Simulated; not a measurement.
# Lattice dynamics of TlCl (model cell, started as zinc blende), part 3 of 3

Wanted: phonon frequencies of TlCl (model cell, started as zinc blende) and what follows from them.

DFT PBEsol, scalar-relativistic, plane waves, PAW.

So far. Step 3 (Relaxing to small forces for the phonons): The forces vanish by symmetry and the pressure is 0.002 GPa, within the tolerances set. The cell now holds 43.40 Å³/atom. Step 4 (Zone-centre response): Before it was imposed, the acoustic sum rule was missed by 2.1e-5 eV/Å² and the charge sum rule by 3.1e-6 e. Small misses are needed for a sound result but don't prove that mesh and cutoff are converged. The lowest optical mode is real, 107 cm⁻¹. The relaxed cell has a = 7.029 Å (conventional setting).

The structure was built from a prototype and need not be the compound's stable phase.

## 5. Response at finite wavevector (continued)

The partial phonon density of states has structure finer than the step of the table below, so its rows give means over 10 cm⁻¹, whole bins alone (the curve runs from -15.6 to 172 cm⁻¹). Peaks (cm⁻¹: height): Cl 9.2: 0.0241, 98.6: 0.0919, 129.3: 0.0343; Tl 9.2: 0.0870, 36.2: 0.0394, 53.9: 0.0848, 98.6: 0.0194.

Phonopy on the run's constants, 15x15x15 mesh, Gaussian sigma 2.0 cm-1. Interpolated from a 2×2×2 q mesh. Partial phonon density of states against wavenumber; means over each step; values in 1/cm⁻¹/cell:

```csv
wavenumber (cm⁻¹),Cl,Tl
-10,2.4e-4,5.1e-4
0,0.00422,0.0157
10,0.0188,0.0680
20,0.00789,0.0295
30,0.00560,0.0321
40,0.00403,0.0297
50,0.00359,0.0505
60,0.00116,0.0284
70,1.6e-4,1.8e-4
80,0.0201,0.00872
90,0.0527,0.0155
100,0.0751,0.0150
110,0.0152,0.00152
120,0.0243,1.0e-3
130,0.0316,0.00120
140,0.0242,0.00135
150,0.0101,0.00113
160,9.9e-4,1.5e-4
```

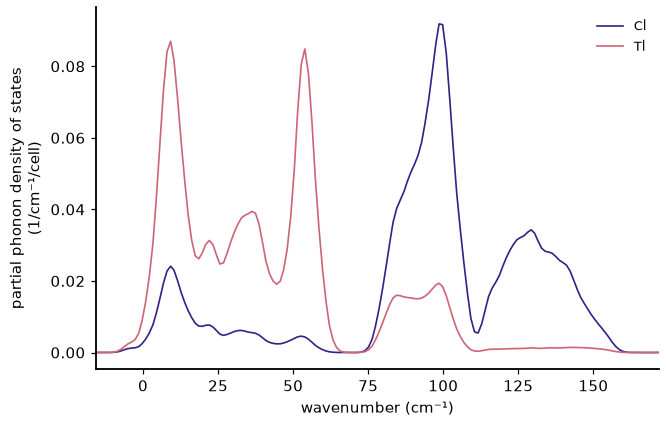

Partial phonon density of states, plotted against wavenumber.

Second derivatives of the energy by pair, one row for each kind of neighbour of each atom listed. Each entry sums the pair over the periodic images of the supercell that the q mesh stands for, and in a polar crystal it holds the long-range dipole part too. Force constants by pair, by row:

```csv
atom,neighbour,distance (Å),third of the trace (eV/Å²),along the pair's line (eV/Å²)
Tl1,itself,0,1.845,–
Tl1,Cl,3.044,-0.2928,-0.8104
Tl1,Tl,4.97,-0.0868,-0.4765
Tl1,Cl,5.828,-0.0252,-0.0609
Tl1,Tl,7.029,-0.0523,-0.0523
Cl2,itself,0,1.297,–
Cl2,Tl,3.044,-0.2928,-0.8104
Cl2,Cl,4.97,0.0063,-0.3676
Cl2,Tl,5.828,-0.0252,-0.0609
Cl2,Cl,7.029,-0.063,-0.063
```

Symmetry leaves 3 wavevectors to solve. The lowest mode among them, the acoustic zeros apart, lies at q = (0, -0.5, -0.5) and is slightly imaginary, 5.8i cm⁻¹, too near zero to call.

## 6. Isotope substitution, element Cl, natural mass 35.45 amu

An isotope changes the mass and not the force constants, so no new electronic calculation is needed; the shifts show which modes move this element.

The same force constants with the mass of Cl changed from 35.450 to 36.966 u (phonopy, no LO-TO term). Both lists are sorted by frequency; levels can cross, so a row need not hold one and the same mode. Modes under 3 cm⁻¹ are left out. Isotope shifts, by row:

```csv
q,rank,natural mass (cm⁻¹),changed mass (cm⁻¹)
0 0 0,4,107,105.1
0 0 0,5,107,105.1
0 0 0,6,107,105.1
0 0 -0.5,1,6.87,6.84
0 0 -0.5,2,6.87,6.84
0 0 -0.5,3,59.98,59.94
0 0 -0.5,4,95.89,94.3
0 0 -0.5,5,95.89,94.3
0 0 -0.5,6,129.6,127
0 -0.5 -0.5,1,-5.81,-5.77
0 -0.5 -0.5,2,-5.81,-5.77
0 -0.5 -0.5,3,62.73,62.73
0 -0.5 -0.5,4,76.87,75.82
0 -0.5 -0.5,5,76.87,75.82
0 -0.5 -0.5,6,142.4,139.4
```

A mode of this element alone would shift by -2.07 %. The highest zone-centre frequency without the field goes from 107.0 to 105.1 cm⁻¹ (-1.8 %). The product of the frequency ratios over all optical modes at Γ is 0.948; the product rule, (m/m′)^(3k/2) (M′/M)^(3/2) with k = 1 such atoms and M the mass of the cell, gives 0.948.

## 7. Isotope substitution, element Tl, natural mass 204.38 amu

The same for Tl, from 204.38 to 202.97 u.

The same force constants with the mass of Tl changed from 204.380 to 202.972 u (phonopy, no LO-TO term). Both lists are sorted by frequency; levels can cross, so a row need not hold one and the same mode. Modes under 3 cm⁻¹ are left out. Isotope shifts, by row:

```csv
q,rank,natural mass (cm⁻¹),changed mass (cm⁻¹)
0 0 0,4,107,107.1
0 0 0,5,107,107.1
0 0 0,6,107,107.1
0 0 -0.5,1,6.87,6.88
0 0 -0.5,2,6.87,6.88
0 0 -0.5,3,59.98,60.18
0 0 -0.5,4,95.89,95.96
0 0 -0.5,5,95.89,95.96
0 0 -0.5,6,129.6,129.6
0 -0.5 -0.5,1,-5.81,-5.83
0 -0.5 -0.5,2,-5.81,-5.83
0 -0.5 -0.5,3,62.73,62.95
0 -0.5 -0.5,4,76.87,76.96
0 -0.5 -0.5,5,76.87,76.96
0 -0.5 -0.5,6,142.4,142.4
```

A mode of this element alone would shift by +0.35 %. The highest zone-centre frequency without the field goes from 107.0 to 107.1 cm⁻¹ (+0.0 %). The product of the frequency ratios over all optical modes at Γ is 1.001; the product rule, (m/m′)^(3k/2) (M′/M)^(3/2) with k = 1 such atoms and M the mass of the cell, gives 1.002.

## 8. Summary of results

```yaml
space_group_after_relaxation_within_0p01_a: F-43m
volume_per_atom: 43.4 Å³
gap_on_the_k_mesh: 3.07 eV
highest_optical_mode_at_the_zone_centre_no_lo_to_term: 107 cm⁻¹
top_of_the_zone_centre_spectrum_with_the_field: 158 cm⁻¹
lowest_optical_zone_centre_mode: 107 cm⁻¹
mean_high_frequency_dielectric_constant: 3.08
mean_static_dielectric_constant: 6.68
largest_born_charge_third_of_the_trace: 1.48 e
lowest_mode_on_the_q_mesh_acoustic_modes_at_gamma_apart: -5.8 cm⁻¹
highest_frequency_on_the_path_or_at_a_solved_wavevector: 158 cm⁻¹
imaginary_modes_on_the_2x2x2_q_mesh: one or more, weakly
```

In words: No mode is clearly imaginary at the 3 irreducible wavevectors solved, but the lowest, 5.8i cm⁻¹, is too near zero to call. Without the field, the optical modes at Γ form one degenerate level at 107 cm⁻¹. The highest mode in this list at Γ, 107.0 cm⁻¹, is mostly motion of Cl (85 % of the kinetic energy). With the macroscopic field of the longitudinal modes the top of the zone-centre spectrum lies at 158 cm⁻¹, against 107 cm⁻¹ without it. Lattice motion raises the mean dielectric constant from 3.080 to 6.680. The strongest infrared line is at 107 cm⁻¹. Averaged over orientations, the strongest Raman line at 532 nm and 300 K is at 107 cm⁻¹, among the modes without the field; their longitudinal partners can be Raman active too. The program warns that the interpolation holds no quadrupole term, so branches close to Γ can be off in this crystal. Spin-orbit coupling is left out, which can matter for the heavy elements here. The starting cell was built on a prototype and not taken from a measurement, so the phase need not exist. These are harmonic frequencies at zero temperature: anharmonic shifts, linewidths and thermal expansion are left out.

Run time: 67 s on 4 threads of Arm Neoverse N1, shared host (DFPT phonons, PBEsol, TlCl, 2 atoms, k-mesh 8×8×8, cutoff 420 eV, q-mesh 2×2×2).

[Logs are printed without paths, hosts, clocks, repeated set-up lines and the standing remarks that a program may print on its own settings, such as how far it seeks lower states.]

[Hosts, paths, dates, database ids (printed as entryN), source tags and the programs' standing remarks are cut or masked in the printed files.]
